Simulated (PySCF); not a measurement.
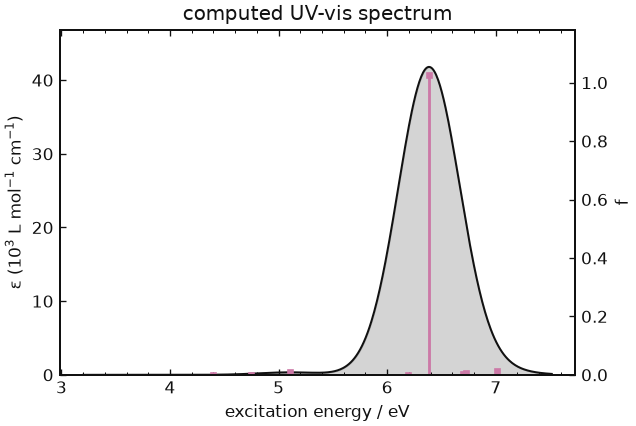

Vertical TDDFT excitations, CAM-B3LYP/def2-SVPD in PySCF 2.14.0, at a GFN2-xTB geometry (no frequency check), gas phase. The lowest 8 singlet states are shown; each is broadened by a Gaussian of 1/e half-width 0.40 eV. Sticks give oscillator strengths (right axis).

### Whose absorption spectrum is this?
A. CH₄F₄SSi₂, SMILES F[SiH2]S[Si@H](F)C(F)F
B. C₄H₈B₂, SMILES BC#CBCC
C. C₃H₆GeN₂O, SMILES N#[C][GeH2][CH2]NC=O, singlet

B. Its lowest singlet lies at 4.40 eV (f = 0.000) and the brightest of those computed is S5 at 6.38 eV (194 nm), f = 1.026, mixed, the largest part being HOMO−1 → LUMO+1 (49 %).

Note: the tight-binding geometry is rougher than a DFT one and adds to the error; one conformer of a flexible molecule; core orbitals are frozen in the response.

Cost: 3 timed runs behind this (TDDFT CAM-B3LYP/def2-SVPD; inputs of 12 to 14 atoms) took 34 s to 2.1 min of wall time each, on one thread of Intel Xeon Platinum 8259CL or Intel Xeon at 2.5 GHz. The hosts were shared, so the times are rough.
